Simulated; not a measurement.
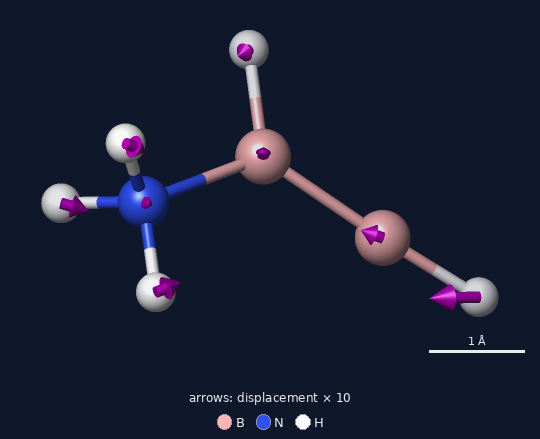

A relaxation of B$_{2}$NH$_{5}$. The starting structure is drawn; purple arrows show the displacements, 10 times their true length. The two geometries are superimposed by the best rigid fit.

Style: ball-and-stick. Shown at a tilt.

The calculation used RKS PBE0-D4/def2-TZVP.

The input:
```yaml
crystal:
  periodic: [false, false, false]
  atoms:
    - {symbol: B, position_ang: [-0.590603, 0.448952, -1.088260]}
    - {symbol: B, position_ang: [0.392043, 0.365629, 0.093060]}
    - {symbol: N, position_ang: [0.643305, -0.951757, 0.943809]}
    - {symbol: H, position_ang: [-1.344208, 0.576090, -2.021816]}
    - {symbol: H, position_ang: [0.423462, -0.820947, 1.945800]}
    - {symbol: H, position_ang: [1.063665, 1.306910, 0.487932]}
    - {symbol: H, position_ang: [1.628737, -1.262977, 0.904682]}
    - {symbol: H, position_ang: [0.067579, -1.737942, 0.611484]}
basis:
  gaussian: {orbitals: def2-TZVP}
hamiltonian: {xc: pbe0, dispersion: d4}
relax: {f_tol: 0.005, max_steps: 200}
```

Command:
```bash
dft run in.yaml --threads 2 --pin off --events-out ev --progress --plain --max-ram 4352MiB
```

What happened in the run?

Answer. Over 6 accepted moves (7 points after the start) the energy falls by 3.42 kJ/mol. The largest force component goes from 0.63 to 0.0019 eV/Å. The line search rejected the trial step at point 3 of the run, counted from 0. H4 moves most after the best rigid fit: 0.058 Å. By element the largest moves are H 0.058 Å, B 0.025 Å, N 0.010 Å. Near-neighbour distances that change, for instance: B1–H4 1.206 → 1.184 Å, B2–H6 1.222 → 1.200 Å, B1–B2 1.539 → 1.519 Å, N3–H5 1.034 → 1.018 Å.

Time and hardware: the PBE0-D4/def2-TZVP run behind this (8 atoms in its input) took 14 s of wall time on 2 threads of Arm Neoverse V1. The host was shared, and the program was a development build.
